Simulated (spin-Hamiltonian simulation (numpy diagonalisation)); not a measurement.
# Energy levels of Mo⁵⁺ in a magnetic field

Levels of a spin Hamiltonian for Mo⁵⁺ with the field along z. Spin S = 1/2; g = 1.9457, 1.9463 and 1.9353 along x, y and z; A(⁹⁵Mo) = 74.5, 82.5 and 219 MHz along x, y and z.

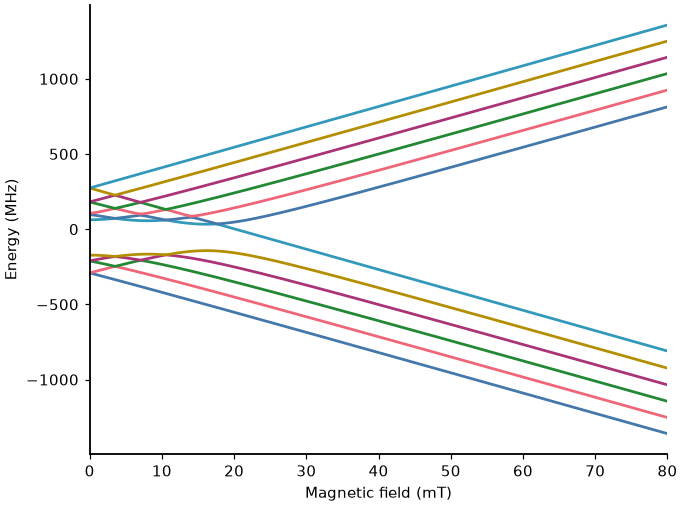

The diagram has 12 levels: 2S + 1 = 2 for the electron spin times 2I + 1 = 6 for the ⁹⁵Mo nucleus. At zero field they fall into ten groups between 0 and 564 MHz above the lowest. The splitting comes from the hyperfine coupling alone. Towards strong fields the slopes approach ±g μ_B/2h = ±13.5 GHz/T. Within each bundle neighbouring levels end up about |A|/2 = 110 MHz apart, with A the hyperfine coupling along z.

Unless a measurement is named, the values are calculated.
